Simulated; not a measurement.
## Nudged elastic band, with input and output: GaNH₃SF

The run: nudged elastic band of GaNH₃SF. Method and program: RHF/def2-TZVP.

One setting was made poor on purpose. It belongs to a series of runs on one base structure; here: band between the two ends. Figures and captions count atoms from 1; the log counts them from 0 in places.

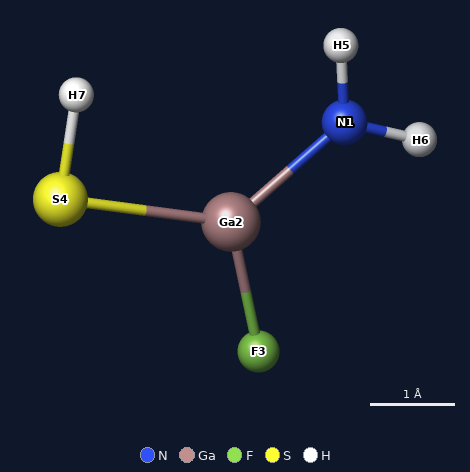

Fig. 1: The structure as given in the input (ball-and-stick view, seen at a tilt; atoms are numbered from 1 in the order of the input). Sticks mark near contacts.

Input
```yaml
crystal:
  periodic: [false, false, false]
  atoms:
    - { symbol: "N", position_ang: [0.649406, 1.11133, -0.072602] }
    - { symbol: Ga, position_ang: [0.268361, -0.629548, 0.182894] }
    - { symbol: F, position_ang: [1.577574, -1.63741, 0.711664] }
    - { symbol: S, position_ang: [-1.663725, -1.644508, -0.094017] }
    - { symbol: H, position_ang: [0.000952, 1.800616, -0.372035] }
    - { symbol: H, position_ang: [1.555932, 1.489344, 0.077029] }
    - { symbol: H, position_ang: [-2.327201, -0.557924, -0.478632] }
basis:
  gaussian: { orbitals: def2-TZVP }
hamiltonian:
  xc: hf
neb:
  order_check: false
  images: 7
  f_tol: 0.2
  max_iterations: 60
  initial_path: idpp
  final_atoms:
    - { symbol: "N", position_ang: [0.6499842, 1.11162382, -0.07257626] }
    - { symbol: Ga, position_ang: [0.26802422, -0.62939306, 0.18056908] }
    - { symbol: F, position_ang: [1.57587514, -1.63512847, 0.71579766] }
    - { symbol: S, position_ang: [-1.66312305, -1.64573805, -0.09698016] }
    - { symbol: H, position_ang: [1.55552815, 1.49000218, 0.08363712] }
    - { symbol: H, position_ang: [0.00343716, 1.79943205, -0.37822657] }
    - { symbol: H, position_ang: [-2.32842681, -0.55889847, -0.47791987] }
```

Run on 2 threads of AMD EPYC (Zen 3), 16 GiB of memory available, shared host.

Launched with:
```bash
dft run input.yaml --threads 2 --pin off --max-ram 3072MiB --backend cpu --events-out ev --progress --plain --runs-dir out
```

The program's output
```
Engine: dft, x86_64-unknown-linux-gnu
Functional definition: HF
  exchange = exact_x
  correlation = 0
1315 factors; their error is unknown
mean field evaluation 1: about -67387.0186 eV, gradient 4.6e1 eV
mean field evaluation 2: about -67389.5930 eV, gradient 3.1e1 eV
mean field evaluation 4: about -67391.0195 eV, gradient 1.5e0 eV
mean field evaluation 8: about -67391.0262 eV, gradient 3.2e-2 eV
mean field evaluation 16: about -67387.9869 eV, gradient 4.6e1 eV
mean field -67391.98467054 eV, -2476.6097567143 hartree, gradient 1.1e-5 eV, S^2 0.000000; 0 other end points of the search recorded, 0 dependent functions left out
the calculation of the forces begins
reference -67391.98467054 eV, -2476.6097567143 hartree; 33, 33 occupied and 132, 132 virtual orbitals, 1315 factors
1315 factors; their error is unknown
mean field evaluation 32: about -67387.9868 eV, gradient 4.6e1 eV
mean field -67391.98465334 eV, -2476.6097560826 hartree, gradient 1.1e-5 eV, S^2 0.000000; 0 other end points of the search recorded, 0 dependent functions left out
[... from here on the field's lines of each further geometry are left out, up to the last ...]
NEB iter   1: max|band force component| = 8.607e-1 eV/Å  barrier→ = 0.3842 eV  barrier← = 0.3842 eV  Δτ_max = 0.1583 Å  (318 SCF iters)
NEB iter   2: max|band force component| = 4.752e-1 eV/Å  barrier→ = 0.3519 eV  barrier← = 0.3518 eV  CI = image 4  Δτ_max = 0.1396 Å  (250 SCF iters)
NEB iter   3: max|band force component| = 4.373e-1 eV/Å  barrier→ = 0.3233 eV  barrier← = 0.3233 eV  CI = image 4  Δτ_max = 0.0620 Å  (243 SCF iters)
NEB iter   4: max|band force component| = 2.760e-1 eV/Å  barrier→ = 0.3094 eV  barrier← = 0.3094 eV  CI = image 4  Δτ_max = 0.0776 Å  (223 SCF iters)
the calculation of the forces begins
reference -67391.94778354 eV, -2476.6084011421 hartree; 33, 33 occupied and 132, 132 virtual orbitals, 1315 factors
1315 factors; their error is unknown
mean field -67391.69116861 eV, -2476.5989707177 hartree, gradient 1.2e-5 eV, S^2 0.000000; 1 other end points of the search recorded, 0 dependent functions left out
the calculation of the forces begins
reference -67391.69116861 eV, -2476.5989707177 hartree; 33, 33 occupied and 132, 132 virtual orbitals, 1315 factors
NEB iter   5: max|band force component| = 1.983e-1 eV/Å  barrier→ = 0.2935 eV  barrier← = 0.2935 eV  CI = image 4  Δτ_max = 0.0000 Å  (624 SCF iters)
```

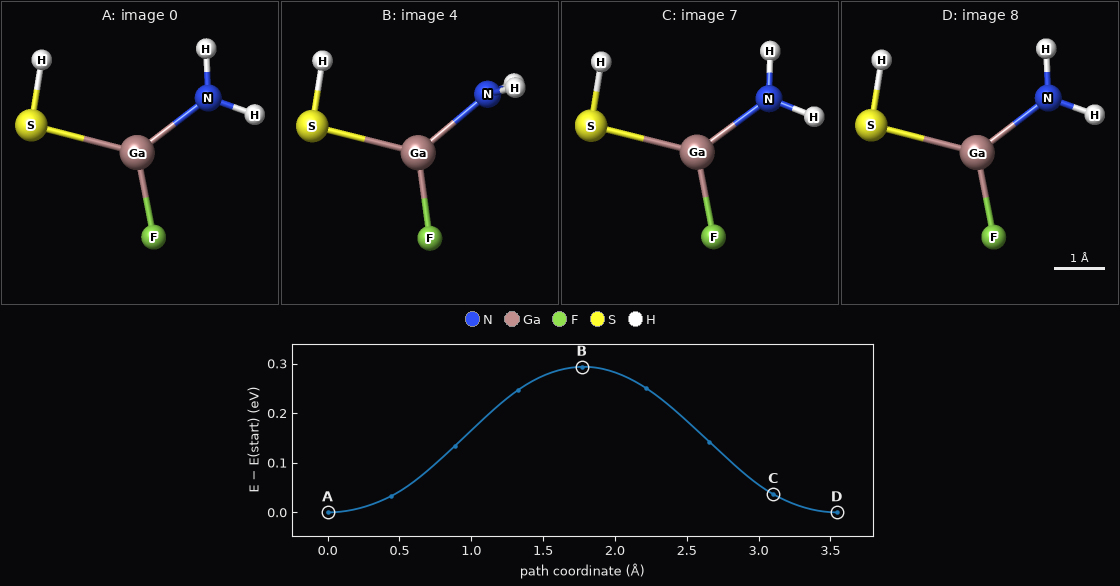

Fig. 2: Images of the last band (counted from 0; ball-and-stick, seen on its broad side) above the energy along the path; the line is a cubic interpolation that uses the forces. The highest image is number 4, 0.294 eV above the start and 0.293 eV above the end (the climbing image); start and end have the same energy. The path is 3.55 Å long. The band converged in 5 iterations.

```
Total energy: -67391.69116861 eV, -2476.5989707177 hartree
Atom 0 at     0.458493     1.192060     0.195547 Å, force    -0.197343     0.009048    -0.022205 eV/Å
Atom 1 at     0.207956    -0.614347     0.235957 Å, force    -0.052667    -0.011924     0.051476 eV/Å
Atom 2 at     1.175939    -1.664827     1.226268 Å, force     0.023353     0.051023    -0.016342 eV/Å
Atom 3 at    -1.340666    -1.718516    -0.865883 Å, force     0.037921     0.000575    -0.015791 eV/Å
Atom 4 at     0.153216     1.777591     0.940253 Å, force     0.023006    -0.061391     0.037341 eV/Å
Atom 5 at     1.223000     1.613014    -0.275265 Å, force     0.179264     0.001144    -0.043896 eV/Å
Atom 6 at    -1.816639    -0.653075    -1.502575 Å, force    -0.013534     0.011524     0.009417 eV/Å
Dipole moment:    -0.053253     0.635718    -0.166622 e Å
this run last wrote the band of iteration 5 to [file]
```

The last band as extended XYZ (Å, eV, eV/Å)
```
7
Properties=species:S:1:pos:R:3:forces:R:3 image=0 energy=-67391.98467
N     0.6494    1.1113   -0.0726   -0.0062   0.0113  -0.0037
Ga    0.2684   -0.6295    0.1829   -0.0001  -0.0103   0.0020
F     1.5776   -1.6374    0.7117   -0.0064   0.0081  -0.0032
S    -1.6637   -1.6445   -0.0940    0.0032   0.0029   0.0002
H     0.0010    1.8006   -0.3720    0.0052  -0.0113   0.0034
H     1.5559    1.4893    0.0770    0.0059   0.0010   0.0014
H    -2.3272   -0.5579   -0.4786   -0.0016  -0.0015   0.0000
7
Properties=species:S:1:pos:R:3:forces:R:3 image=1 energy=-67391.95179
N     0.6281    1.1218    0.0371   -0.0443  -0.0368  -0.0209
Ga    0.2596   -0.6329    0.2177   -0.0002   0.0038   0.0220
F     1.5254   -1.6681    0.7953    0.0194   0.0115  -0.0404
S    -1.6540   -1.6238   -0.2251   -0.0047  -0.0225  -0.0066
H    -0.0668    1.8282   -0.0174    0.0050   0.0225  -0.0967
H     1.5465    1.4977    0.0260    0.0447   0.0079   0.1062
H    -2.1775   -0.5911   -0.8793   -0.0198   0.0136   0.0364
7
Properties=species:S:1:pos:R:3:forces:R:3 image=2 energy=-67391.85104
N     0.5943    1.1399    0.0861   -0.0191   0.0365  -0.0383
Ga    0.2490   -0.6280    0.2290   -0.0625  -0.0377   0.0607
F     1.4233   -1.6886    0.9414    0.0578   0.0357  -0.0958
S    -1.5904   -1.6417   -0.4262   -0.0163  -0.0254   0.0134
H    -0.0571    1.8430    0.3456   -0.0899   0.0026  -0.1504
H     1.4924    1.5262   -0.0809    0.1417  -0.0348   0.1706
H    -2.0502   -0.6190   -1.1408   -0.0117   0.0230   0.0398
7
Properties=species:S:1:pos:R:3:forces:R:3 image=3 energy=-67391.73763
N     0.5313    1.1693    0.1226   -0.0802  -0.0148  -0.0856
Ga    0.2381   -0.6219    0.2252   -0.1100  -0.0304   0.1059
F     1.3003   -1.6859    1.0969    0.0622   0.0677  -0.1037
S    -1.4729   -1.6843   -0.6578    0.0022  -0.0185   0.0105
H     0.0216    1.8234    0.6706   -0.0983  -0.0092  -0.0476
H     1.3876    1.5646   -0.1819    0.2279  -0.0132   0.1008
H    -1.9446   -0.6332   -1.3212   -0.0039   0.0184   0.0197
7
Properties=species:S:1:pos:R:3:forces:R:3 image=4 energy=-67391.69117
N     0.4585    1.1921    0.1955   -0.1973   0.0090  -0.0222
Ga    0.2080   -0.6143    0.2360   -0.0527  -0.0119   0.0515
F     1.1759   -1.6648    1.2263    0.0234   0.0510  -0.0163
S    -1.3407   -1.7185   -0.8659    0.0379   0.0006  -0.0158
H     0.1532    1.7776    0.9403    0.0230  -0.0614   0.0373
H     1.2230    1.6130   -0.2753    0.1793   0.0011  -0.0439
H    -1.8166   -0.6531   -1.5026   -0.0135   0.0115   0.0094
7
Properties=species:S:1:pos:R:3:forces:R:3 image=5 energy=-67391.73344
N     0.3993    1.1995    0.3020   -0.1894  -0.0078   0.0320
Ga    0.1851   -0.6064    0.2399   -0.0761  -0.0410   0.0445
F     1.0297   -1.6403    1.3506   -0.0078   0.0120   0.0653
S    -1.1691   -1.7451   -1.0696    0.0988   0.0555  -0.0233
H     0.2993    1.7234    1.1411    0.1130  -0.1206   0.1168
H     0.9931    1.6808   -0.3273    0.0699   0.0927  -0.2310
H    -1.6763   -0.6800   -1.6825   -0.0083   0.0093  -0.0044
7
Properties=species:S:1:pos:R:3:forces:R:3 image=6 energy=-67391.84227
N     0.3671    1.1817    0.3912   -0.0651   0.1603   0.1102
Ga    0.1642   -0.6049    0.2444   -0.0070  -0.1558  -0.0359
F     0.8701   -1.5992    1.4784   -0.0476  -0.0306   0.1014
S    -0.9534   -1.7593   -1.2591    0.0665   0.0600  -0.0169
H     0.4103    1.6310    1.2768    0.1758  -0.0703   0.0579
H     0.6979    1.7835   -0.3232   -0.1312   0.0305  -0.1901
H    -1.4949   -0.7009   -1.8541    0.0085   0.0059  -0.0266
7
Properties=species:S:1:pos:R:3:forces:R:3 image=7 energy=-67391.94778
N     0.3054    1.1657    0.4662   -0.0135   0.0013   0.0697
Ga    0.1481   -0.6160    0.2605    0.0057  -0.0474  -0.0334
F     0.7253   -1.5796    1.5823   -0.0376  -0.0265   0.0404
S    -0.7121   -1.7516   -1.4164    0.0177   0.0252   0.0068
H     0.4893    1.5652    1.3572    0.1162   0.0297  -0.0114
H     0.3309    1.8422   -0.2580   -0.1131   0.0106  -0.0491
H    -1.2256   -0.6939   -2.0375    0.0247   0.0071  -0.0229
7
Properties=species:S:1:pos:R:3:forces:R:3 image=8 energy=-67391.98465
N     0.6495    1.1121   -0.0684    0.0112  -0.0018   0.0011
Ga    0.2677   -0.6296    0.1804   -0.0035  -0.0037   0.0116
F     1.5743   -1.6355    0.7184    0.0013  -0.0003  -0.0034
S    -1.6618   -1.6466   -0.1056    0.0019   0.0050  -0.0036
H     1.5543    1.4908    0.0916   -0.0076  -0.0020  -0.0038
H     0.0036    1.8001   -0.3751   -0.0026   0.0061  -0.0012
H    -2.3264   -0.5595   -0.4870   -0.0007  -0.0034  -0.0007
```

Summary

```json
{"quantity": "outcome", "value": "converged"}
{"quantity": "highest image above the start", "value": "0.293 eV"}
{"quantity": "highest image above the end", "value": "0.293 eV"}
{"quantity": "wall time", "value": "90 s (CPU time 2.9 min)"}
{"quantity": "peak memory", "value": "0.46 GiB"}
```

Remarks

A deliberately poor setting: loose force. Whether the highest image is a saddle point, and of what order, was not checked.
